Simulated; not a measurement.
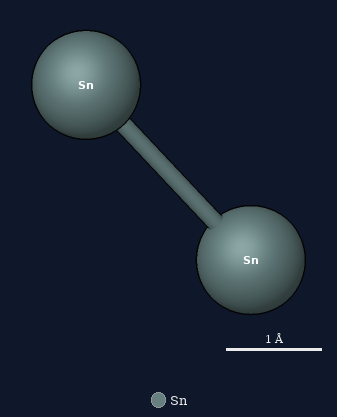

The starting structure (ball-and-stick view, seen at an oblique angle). Sticks mark near contacts.

**Sn₂ (charge +1): geometry relaxation**

Sn₂, charge +1, multiplicity 4, computed with UKS PBE-D4/def2-SVP.

The geometry comes from this level: GFN2-xTB.

### Input
```yaml
crystal:
  periodic: [false, false, false]
  atoms:
    - { symbol: Sn, position_ang: [0.0, 0.0, 0.0] }
    - { symbol: Sn, position_ang: [0.0, 0.0, 2.68423] }
magnetization:
  spin_polarized: true
  initial_magnetization: 3
total_charge: 1
basis:
  gaussian: { orbitals: def2-SVP }
hamiltonian:
  xc: pbe
  dispersion: d4
relax:
  f_tol: 0.03
  max_steps: 200
```

Hardware: 2 threads of Intel Xeon (Sapphire Rapids), 64 GiB of memory available, shared host.

Launch command:
```bash
dft run input.yaml --threads 2 --pin off --max-ram 5120MiB --backend cpu --events-out ev --progress --plain --runs-dir out
```

### Log
```
The last accepted step is kept in [file] (removed where the run ends without a failure and the disk answers)
Engine: dft, x86_64-unknown-linux-gnu
Functional definition: PBE
  parameter kappa = 0.804
  parameter beta = 0.06672455060314922
  exchange = pbe_x(kappa = kappa, mu = beta*pi^2/3)
  correlation = pbe_c(beta = beta)
582 factors; their error is unknown
mean field evaluation 1: about -11654.7500 eV, gradient 8.5e0 eV
mean field evaluation 2: about -11654.8009 eV, gradient 9.0e0 eV
mean field evaluation 4: about -11655.4270 eV, gradient 1.1e-1 eV
mean field evaluation 8: about -11655.4214 eV, gradient 2.5e-3 eV
mean field -11655.42142255 eV, -428.3288369502 hartree, gradient 9.6e-6 eV, S^2 3.750995; 0 other end points of the search recorded, 0 dependent functions left out
the calculation of the forces begins
reference -11655.42145585 eV, -428.3288381740 hartree; 23, 20 occupied and 29, 32 virtual orbitals, 582 factors
relax step   1: F+E_penalty+E_count = -11655.47782356 eV  Δ(F+E_penalty+E_count) = +0.000e0 eV  max|allowed force component| = 1.138e0 eV/Å  Δτ_max = 0.0000 Å  (24 SCF iters, accepted)
these checks for a lower state are left out or cut short: starts, cluster_reference, orbital_swaps, neighbouring_geometries, increment
582 factors; their error is unknown
mean field evaluation 16: about -11655.5031 eV, gradient 7.3e-2 eV
mean field -11655.50039004 eV, -428.3317389520 hartree, gradient 2.2e-5 eV, S^2 3.750968; 0 other end points of the search recorded, 0 dependent functions left out
the calculation of the forces begins
reference -11655.50042347 eV, -428.3317401806 hartree; 23, 20 occupied and 29, 32 virtual orbitals, 582 factors
relax step   2: F+E_penalty+E_count = -11655.55635530 eV  Δ(F+E_penalty+E_count) = -7.853e-2 eV  max|allowed force component| = 7.457e-2 eV/Å  Δτ_max = 0.0832 Å  (25 SCF iters, accepted)
these checks for a lower state are left out or cut short: starts, cluster_reference, orbital_swaps, neighbouring_geometries, increment
582 factors; their error is unknown
mean field -11655.50084142 eV, -428.3317555399 hartree, gradient 4.1e-5 eV, S^2 3.750970; 0 other end points of the search recorded, 0 dependent functions left out
the calculation of the forces begins
reference -11655.50087485 eV, -428.3317567683 hartree; 23, 20 occupied and 29, 32 virtual orbitals, 582 factors
relax step   3: F+E_penalty+E_count = -11655.55683708 eV  Δ(F+E_penalty+E_count) = -4.818e-4 eV  max|allowed force component| = 1.920e-2 eV/Å  Δτ_max = 0.0051 Å  (24 SCF iters, accepted)
582 factors; their error is unknown
mean field evaluation 32: about -11654.9106 eV, gradient 8.6e0 eV
```

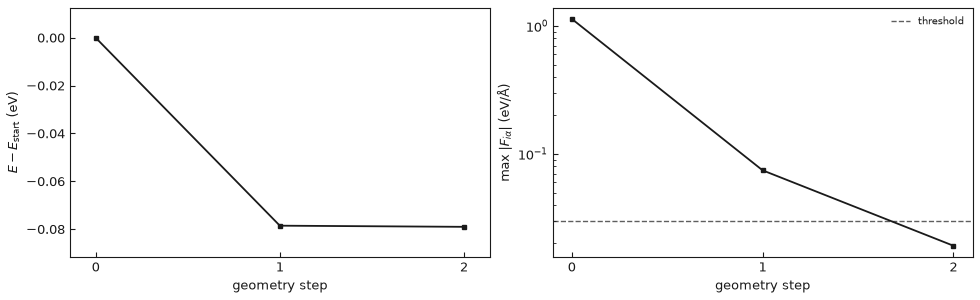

Progress of the relaxation, step by step (the first geometry is step 0 here and step 1 in the log).

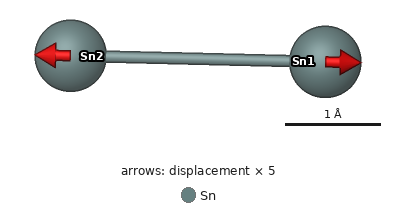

The starting structure with the displacements as red arrows, magnified 5 times (ball-and-stick view, seen at a tilt). The two geometries are laid on each other by the best rigid fit. Over 2 geometry steps the energy falls by 0.079 eV. Largest force component: 1.1 eV/Å at the start, 0.019 eV/Å at the end. The largest moves after the best rigid fit, 0.078 Å, are those of Sn1 and Sn2. Among the contacts that change: Sn1–Sn2 2.684 → 2.840 Å. (Atoms are counted from 1 in the order of the input.)

```
mean field -11655.50084142 eV, -428.3317555399 hartree, gradient 4.1e-5 eV, S^2 3.750970; 1 other end points of the search recorded, 0 dependent functions left out
the calculation of the forces begins
reference -11655.50087485 eV, -428.3317567683 hartree; 23, 20 occupied and 29, 32 virtual orbitals, 582 factors
Total energy: -11655.55687051 eV, -428.3338145710 hartree
Atom 0 at    -0.000000     0.000000    -0.078104 Å, force    -0.000000    -0.000000     0.019198 eV/Å
Atom 1 at     0.000000    -0.000000     2.762334 Å, force     0.000000     0.000000    -0.019198 eV/Å
Dipole moment:     0.000000    -0.000000    -0.000000 e Å
```

### Trajectory as extended XYZ (Å, eV, eV/Å), 3 frames, from step=1 to step=3
```
2
Properties=species:S:1:pos:R:3:forces:R:3 step=1 energy=-11655.47782
Sn    0.0000    0.0000    0.0000    0.0000   0.0000  -1.1377
Sn    0.0000    0.0000    2.6842    0.0000   0.0000   1.1377
2
Properties=species:S:1:pos:R:3:forces:R:3 step=2 energy=-11655.55636
Sn    0.0000    0.0000   -0.0832    0.0000   0.0000   0.0746
Sn    0.0000    0.0000    2.7675    0.0000   0.0000  -0.0746
2
Properties=species:S:1:pos:R:3:forces:R:3 step=3 energy=-11655.55684
Sn    0.0000    0.0000   -0.0781    0.0000   0.0000   0.0192
Sn    0.0000    0.0000    2.7623    0.0000   0.0000  -0.0192
```

### Key numbers

```csv
quantity,value
outcome,converged
total energy,−11655.5569 eV
mean-field energy,−11655.5009 eV
⟨S²⟩,3.751
SCF solution under orbital rotations,stable
largest force (length of the vector) at the end,0.019 eV/Å
wall time,2.2 s (CPU time 4 s)
peak memory,0.14 GiB
```
